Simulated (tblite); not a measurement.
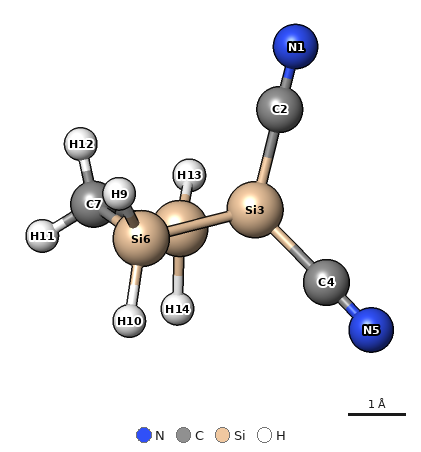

C3H6N2Si3, before the relaxation. The picture is a ball-and-stick view, seen from a free direction.

Theory: GFN2-xTB geometry optimisation, gas phase in tblite 0.8.0.

```xyz
14

N     1.8301    3.0550   -0.3428
C     1.5550    1.9330   -0.3010
Si    1.1391    0.1481   -0.2048
C     2.4263   -1.1058   -0.4497
N     3.2448   -1.9240   -0.5808
Si   -0.3090   -0.3190    1.4555
C    -1.7558    0.1656    0.3141
Si   -0.7930   -0.3208   -1.2548
H    -0.2042    0.5485    2.6587
H    -0.3575   -1.7590    1.8278
H    -2.6696   -0.4203    0.4835
H    -1.9987    1.2261    0.3601
H    -1.1394    0.5397   -2.4093
H    -0.9686   -1.7676   -1.5787
```

### What does the optimiser find from here?

The energy falls by 0.650 eV in 96 geometry steps. H12 moves most after the best rigid fit: 0.97 Å. Largest moves by element: H 0.97 Å, N 0.85 Å, C 0.55 Å, Si 0.31 Å. Some distances before and after: Si6–Si8 2.753 → 3.093 Å, Si3–Si6 2.252 → 2.356 Å, Si3–C4 1.814 → 1.868 Å, C2–Si3 1.835 → 1.868 Å. Among the angles between lasting bonds that change: C2–Si3–C4 120.3° → 98.3°, Si6–C7–Si8 92.6° → 106.1°, C2–Si3–Si8 111.9° → 119.1°. Among other motions, torsion angles change about C7–Si8 by about 30°, Si6–C7 by about 30°, Si3–Si6 by about 25°.

The structure at the end:

```xyz
14

N     2.5997    2.7188   -0.4800
C     2.0499    1.7172   -0.3783
Si    1.0623    0.1427   -0.1949
C     2.4533   -1.0780   -0.4464
N     3.2688   -1.8707   -0.5956
Si   -0.3937   -0.0879    1.6425
C    -1.8015   -0.2752    0.3277
Si   -0.9481   -0.0959   -1.4002
H    -0.5857    1.0814    2.5026
H    -0.2579   -1.2702    2.4951
H    -2.3068   -1.2363    0.4230
H    -2.5864    0.4675    0.4679
H    -1.4319    1.0681   -2.1454
H    -1.1224   -1.2823   -2.2401
```

After the run, drawn alike:

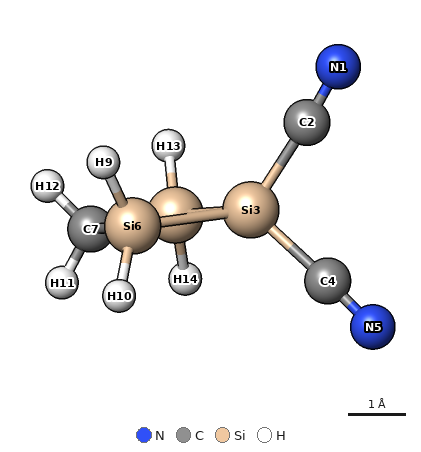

Cost: the GFN2-xTB geometry optimisation behind this (14 atoms in its input) needed 0.9 s of wall time on one thread of Arm Neoverse V1, with a peak memory of 0.18 GiB. The host was shared, so the time is rough.
